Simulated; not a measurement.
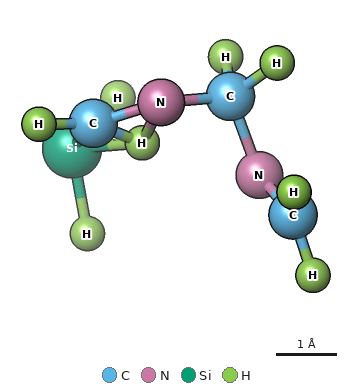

Starting structure of C3H8N2Si. Style: ball-and-stick. Shown from a free direction.

The run was meant to prepare an end point of a later path (hydrogen shift) calculation, from a guessed geometry; whether the relaxed structure still is that end point isn't judged here.

Method: RKS revPBE-D4/6-31G.

Input
```yaml
crystal:
  periodic: [false, false, false]
  atoms:
    - { symbol: C, position_ang: [1.0627, -2.1474, -0.6227] }
    - { symbol: "N", position_ang: [1.1789, -0.9239, -0.1563] }
    - { symbol: C, position_ang: [0.3649, -0.6807, 1.0379] }
    - { symbol: "N", position_ang: [-0.9333, -0.4957, 0.71] }
    - { symbol: C, position_ang: [-1.3961, 0.5477, 0.0756] }
    - { symbol: Si, position_ang: [-0.4364, 2.0582, -0.5168] }
    - { symbol: H, position_ang: [1.5814, -2.4022, -1.5414] }
    - { symbol: H, position_ang: [0.3809, -2.8394, -0.1948] }
    - { symbol: H, position_ang: [0.4969, -1.5039, 1.7958] }
    - { symbol: H, position_ang: [0.7979, 0.1865, 1.6143] }
    - { symbol: H, position_ang: [-2.4832, 0.6328, -0.1143] }
    - { symbol: H, position_ang: [0.1424, 1.8429, -1.862] }
    - { symbol: H, position_ang: [-0.32246, 0.45549, -0.08838] }
    - { symbol: H, position_ang: [0.6261, 2.4536, 0.4367] }
basis:
  gaussian: { orbitals: "6-31G" }
hamiltonian:
  xc: revpbe
  dispersion: d4
relax:
  f_tol: 0.02
  max_steps: 50
```

Launched with:
```bash
dft run input.yaml --threads 1 --pin off --max-ram 2048MiB --backend cpu --events-out ev --progress --plain --runs-dir out
```

Question: What does the optimiser find from here?

Answer: The largest move after the best rigid fit is that of H12, 1.72 Å. Largest moves by element: H 1.72 Å, Si 1.38 Å, C 1.20 Å, N 0.83 Å. Among the contacts that change: C5–Si6 1.885 → 3.702 Å, Si6–H13 1.663 → 3.146 Å, N2–Si6 3.411 → 1.939 Å, N4–H13 1.384 → 2.129 Å. New bonds form: N2–Si6 (3.41 → 1.94 Å). Bonds break: C5–Si6 (1.89 → 3.70 Å), Si6–H13 (1.66 → 3.15 Å). Bond angles that change, for instance: N4–C5–H13 69.9° → 125.3°, H11–C5–H13 161.5° → 117.0°, H12–Si6–H14 110.1° → 99.8°. Among other motions, groups turn about C3–N4 by about 65°. Over 44 accepted moves (47 points after the start) the energy falls by 571.3 kJ/mol. The largest force component goes from 6.4 to 0.015 eV/Å. The line search rejected the trial steps at points 9, 37, 43 of the run, counted from 0. The run took 3.4 min on 1 thread of Arm Neoverse V2, on a shared host, peak memory 0.25 GiB.

Step by step:

```json
{"step": "0", "E − E(0), kJ/mol": "0.00", "largest force component, eV/Å": "6.3953", "note": ""}
{"step": "1", "E − E(0), kJ/mol": "-179.73", "largest force component, eV/Å": "3.7562", "note": ""}
{"step": "2", "E − E(0), kJ/mol": "-293.11", "largest force component, eV/Å": "2.0446", "note": ""}
{"step": "3", "E − E(0), kJ/mol": "-344.08", "largest force component, eV/Å": "1.9372", "note": ""}
{"step": "4", "E − E(0), kJ/mol": "-370.02", "largest force component, eV/Å": "1.5479", "note": ""}
{"step": "5", "E − E(0), kJ/mol": "-395.82", "largest force component, eV/Å": "1.0407", "note": ""}
{"step": "6", "E − E(0), kJ/mol": "-407.10", "largest force component, eV/Å": "0.7699", "note": ""}
{"step": "7", "E − E(0), kJ/mol": "-413.52", "largest force component, eV/Å": "0.3510", "note": ""}
{"step": "8", "E − E(0), kJ/mol": "-417.33", "largest force component, eV/Å": "0.7621", "note": ""}
{"step": "9", "E − E(0), kJ/mol": "-416.15", "largest force component, eV/Å": "1.1084", "note": "rejected"}
{"step": "10", "E − E(0), kJ/mol": "-420.17", "largest force component, eV/Å": "0.2344", "note": ""}
{"step": "12", "E − E(0), kJ/mol": "-422.57", "largest force component, eV/Å": "0.3582", "note": ""}
{"step": "14", "E − E(0), kJ/mol": "-424.02", "largest force component, eV/Å": "0.2010", "note": ""}
{"step": "16", "E − E(0), kJ/mol": "-425.86", "largest force component, eV/Å": "0.4249", "note": ""}
{"step": "18", "E − E(0), kJ/mol": "-433.09", "largest force component, eV/Å": "0.4888", "note": ""}
{"step": "20", "E − E(0), kJ/mol": "-455.78", "largest force component, eV/Å": "0.6207", "note": ""}
{"step": "22", "E − E(0), kJ/mol": "-499.03", "largest force component, eV/Å": "0.5223", "note": ""}
{"step": "24", "E − E(0), kJ/mol": "-527.74", "largest force component, eV/Å": "0.4957", "note": ""}
{"step": "26", "E − E(0), kJ/mol": "-540.13", "largest force component, eV/Å": "0.2782", "note": ""}
{"step": "28", "E − E(0), kJ/mol": "-545.67", "largest force component, eV/Å": "0.2346", "note": ""}
{"step": "29", "E − E(0), kJ/mol": "-546.83", "largest force component, eV/Å": "0.2419", "note": ""}
{"step": "31", "E − E(0), kJ/mol": "-550.52", "largest force component, eV/Å": "0.7787", "note": ""}
{"step": "33", "E − E(0), kJ/mol": "-557.55", "largest force component, eV/Å": "0.2686", "note": ""}
{"step": "35", "E − E(0), kJ/mol": "-562.05", "largest force component, eV/Å": "0.6019", "note": ""}
{"step": "37", "E − E(0), kJ/mol": "-560.71", "largest force component, eV/Å": "1.1341", "note": "rejected"}
{"step": "39", "E − E(0), kJ/mol": "-568.50", "largest force component, eV/Å": "0.1287", "note": ""}
{"step": "41", "E − E(0), kJ/mol": "-570.52", "largest force component, eV/Å": "0.3125", "note": ""}
{"step": "43", "E − E(0), kJ/mol": "-569.86", "largest force component, eV/Å": "0.4429", "note": "rejected"}
{"step": "45", "E − E(0), kJ/mol": "-571.24", "largest force component, eV/Å": "0.0463", "note": ""}
{"step": "47", "E − E(0), kJ/mol": "-571.29", "largest force component, eV/Å": "0.0150", "note": ""}
```

The structure at the end:

```xyz
14

C     0.8453   -1.3213   -0.8359
N     0.7549   -0.2120   -0.1258
C     0.1894   -0.3232    1.2652
N    -1.2696   -0.4883    1.3792
C    -2.0369   -0.4260    0.3425
Si    0.8413    1.6070   -0.7924
H     1.2298   -1.2684   -1.8552
H     0.5195   -2.2830   -0.4256
H     0.6625   -1.1845    1.7655
H     0.4618    0.5965    1.8051
H    -3.1149   -0.5436    0.4991
H     1.7545    1.2528   -1.9984
H    -1.6974   -0.2477   -0.6926
H     1.9206    2.0256    0.2428
```

After the run, drawn alike:

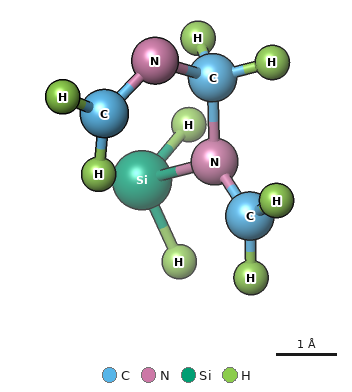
